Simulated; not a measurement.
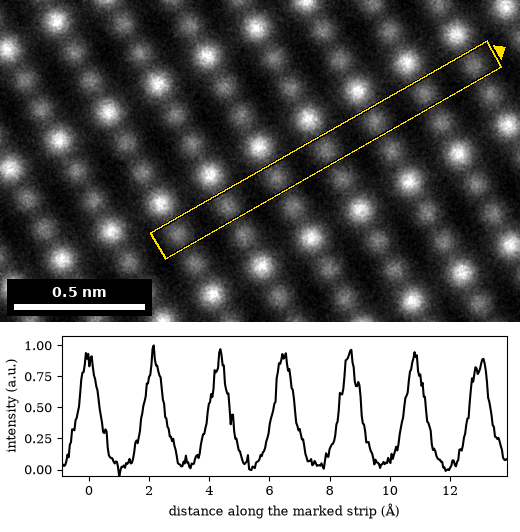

Integrated-DPC-like image of RaBr2 (I4/mmm, No. 139) along [101]. Simulated as the projected potential of neutral atoms (B = 0.5 Å²) blurred by a 0.54 Å probe, the thin-sample limit of integrated differential phase contrast. Shot noise was added. Structure: the geometry relaxed at fixed volume with DFT PBEsol, scalar-relativistic, plane waves, PAW; the starting structure was generated, so it need not be a known form of this composition.

```
CELL_PARAMETERS angstrom
4.33498 0.00000 0.00000
0.00000 4.33498 0.00000
0.00000 0.00000 10.41753
ATOMIC_POSITIONS crystal
Ra 0.00000 0.00000 0.00000
Br 0.00000 0.00000 0.34107
Br 0.50000 0.50000 0.15893
Ra 0.50000 0.50000 0.50000
Br 0.50000 0.50000 0.84107
Br 0.00000 0.00000 0.65893
```

The curve is the intensity along the marked strip, in the direction of its arrowhead, with zero distance at the first column. Brightness is counted from the darkest point of the image.

**List the columns that the line crosses, with their positions.**

| position (Å) | atoms per repeat along the beam | height (% of the highest) |
| --- | --- | --- |
| 0.0 | 1 Br | 100 |
| 2.2 | 1 Br | 100 |
| 4.3 | 1 Br | 100 |
| 6.5 | 1 Br | 100 |
| 8.7 | 1 Br | 100 |
| 10.8 | 1 Br | 100 |
| 13.0 | 1 Br | 100 |

Time and hardware: the PBEsol fixed-volume relaxation behind this (3 atoms in its input) took 7.9 s of wall time on 4 threads of Intel Xeon Platinum 8488C (Sapphire Rapids), with a peak memory of 0.79 GiB. The command was `dft run input.yaml --threads 4 --pin off --max-ram 4096MiB --backend cpu --events-out ev --progress --plain --runs-dir out`. The host was shared, and the program was a development build.
